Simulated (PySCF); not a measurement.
# CH5BClNSi (SMILES Cl[SiH2]B1CN1) at SVWN5/def2-SVP

Aim: the vertical ionisation energy of CH5BClNSi at SVWN5/def2-SVP, from 2 runs. 

The results are computed with PySCF 2.14.0.

### Step 1. The structure to begin with

CH5BClNSi has 10 atoms, charge 0, and is taken as a singlet. SMILES: `Cl[SiH2]B1CN1`. The shape is that of a PBE0-D4/def2-TZVP optimisation. This is one conformer, not always the lowest.

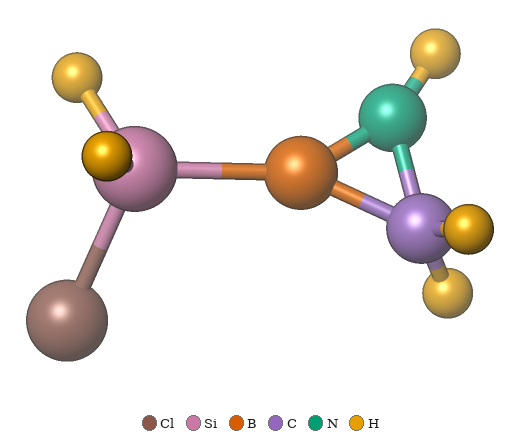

The structure, seen from a chosen angle (chlorine brown, silicon pink, boron orange, carbon purple, nitrogen teal, hydrogen amber).

### Step 2. A single-point energy at SVWN5/def2-SVP

File input.py:

```python
from pyscf import gto, dft

mol = gto.M(
    atom='''
Cl    -2.381800     1.619200    -1.070000
Si    -0.539200     1.706100    -0.140500
B      0.179300    -0.136900     0.017800
C      0.082800    -1.664900     0.373000
N      1.240900    -0.943600    -0.141600
H     -0.738000     2.312500     1.200700
H      0.316200     2.609800    -0.950000
H     -0.399000    -2.366300    -0.305900
H      0.136600    -2.009000     1.404500
H      2.185400    -1.177900    -0.384900
''',
    basis='def2-svp',
    max_memory=1860,
    verbose=4,
)

mf = dft.RKS(mol)
mf.xc = 'svwn'
mf.conv_tol = 1e-10
mf.grids.level = 1
mf.kernel()
if not mf.converged:
    mf = mf.newton().run(mf.mo_coeff, mf.mo_occ)

energy = mf.e_tot
print('Final energy', energy)
```

Started as:

```console
$ OMP_NUM_THREADS=1 python input.py
```

Output:

```text
PySCF version 2.14.0

[... 82 lines left out ...]
converged SCF energy = -866.355067010473
Final energy -866.355067010473
```

Run time: 3.3 s. Hardware: 1 thread of Arm Neoverse V2, shared host; peak memory 0.28 GiB.

### Step 3. The doublet cation, same level

File run.py:

```python
from pyscf import gto, dft

molecule = gto.Mole()
molecule.atom = [
    ('Cl', (-2.381800, 1.619200, -1.070000)),
    ('Si', (-0.539200, 1.706100, -0.140500)),
    ('B', (0.179300, -0.136900, 0.017800)),
    ('C', (0.082800, -1.664900, 0.373000)),
    ('N', (1.240900, -0.943600, -0.141600)),
    ('H', (-0.738000, 2.312500, 1.200700)),
    ('H', (0.316200, 2.609800, -0.950000)),
    ('H', (-0.399000, -2.366300, -0.305900)),
    ('H', (0.136600, -2.009000, 1.404500)),
    ('H', (2.185400, -1.177900, -0.384900)),
]
molecule.charge = 1
molecule.verbose = 3
molecule.max_memory = 1860
molecule.spin = 1
molecule.basis = 'def2-svp'
molecule.build()

mf = dft.UKS(molecule)
mf.xc = 'svwn'
mf.grids.level = 1
mf.conv_tol = 1e-10
mf.kernel()
if not mf.converged:
    mf = mf.newton().run(mf.mo_coeff, mf.mo_occ)

etot = mf.e_tot
print('E(%s) = %.9f' % ('SVWN5', etot))
```

Started as:

```console
$ OMP_NUM_THREADS=1 python run.py
```

Output:

```text
WARN: HOMO -0.453811736484859 >= LUMO -0.453250914639115

WARN: HOMO -0.455164034229207 >= LUMO -0.454404890671355

WARN: HOMO -0.455328827652032 >= LUMO -0.454431413532761

WARN: HOMO -0.455799705102191 >= LUMO -0.455235723207262

WARN: HOMO -0.455882226548871 >= LUMO -0.455214215878178

WARN: HOMO -0.45579123607857 >= LUMO -0.455413109575171

WARN: HOMO -0.455883616005604 >= LUMO -0.455432600965087

WARN: HOMO -0.455942700409626 >= LUMO -0.455543220641539

WARN: HOMO -0.455944748403374 >= LUMO -0.455486371516058

WARN: HOMO -0.455922807060226 >= LUMO -0.455479995963914

WARN: HOMO -0.455934529600413 >= LUMO -0.455513123237739

WARN: HOMO -0.455918439727439 >= LUMO -0.455526699581517

WARN: HOMO -0.455911068724917 >= LUMO -0.455529173335693

WARN: HOMO -0.45590479055099 >= LUMO -0.455530965545792

WARN: HOMO -0.455904762664913 >= LUMO -0.455533624809234

WARN: HOMO -0.45590417217419 >= LUMO -0.455533025023236

WARN: HOMO -0.455906039614508 >= LUMO -0.45553445363927

WARN: HOMO -0.455905809207809 >= LUMO -0.455534154768094

WARN: HOMO -0.45590598288984 >= LUMO -0.455534412895354

WARN: HOMO -0.455906107121534 >= LUMO -0.455534563345512

WARN: HOMO -0.455906102886802 >= LUMO -0.455534536816983

WARN: HOMO -0.455906097700491 >= LUMO -0.455534530645875

converged SCF energy = -866.004826731454  <S^2> = 0.75129462  2S+1 = 2.0012942
E(SVWN5) = -866.004826731
```

Wall time 10 s (1 thread of Arm Neoverse V2, shared host); peak memory 0.29 GiB.

### Step 4. Summary of results

Level: SVWN5/def2-SVP.

| quantity | value |
| --- | --- |
| singlet CH5BClNSi: total energy | -866.35507 Eh |
| singlet CH5BClNSi: dipole moment | 3.03 D |
| singlet CH5BClNSi: HOMO energy | -6.65 eV |
| singlet CH5BClNSi: LUMO energy | -1.95 eV |
| singlet CH5BClNSi: HOMO–LUMO gap | 4.70 eV |
| doublet cation: total energy | -866.00483 Eh |
| doublet cation: HOMO energy (highest over α and β) | -12.41 eV |
| doublet cation: LUMO energy (lowest over α and β) | -12.40 eV |
| doublet cation: ⟨S²⟩ | 0.751 |
| vertical ionisation energy (to the doublet cation) | 9.531 eV |

Removing an electron at fixed nuclei costs 9.53 eV (920 kJ/mol). −ε(HOMO) before ionisation, 6.65 eV, is 2.89 eV below this ionisation energy. Mulliken charges (singlet CH5BClNSi) run from -0.21 on Cl1 to +0.21 on Si2; they depend strongly on the basis. Mulliken charges (doublet cation) run from -0.08 on B3 to +0.26 on Si2; they depend strongly on the basis.
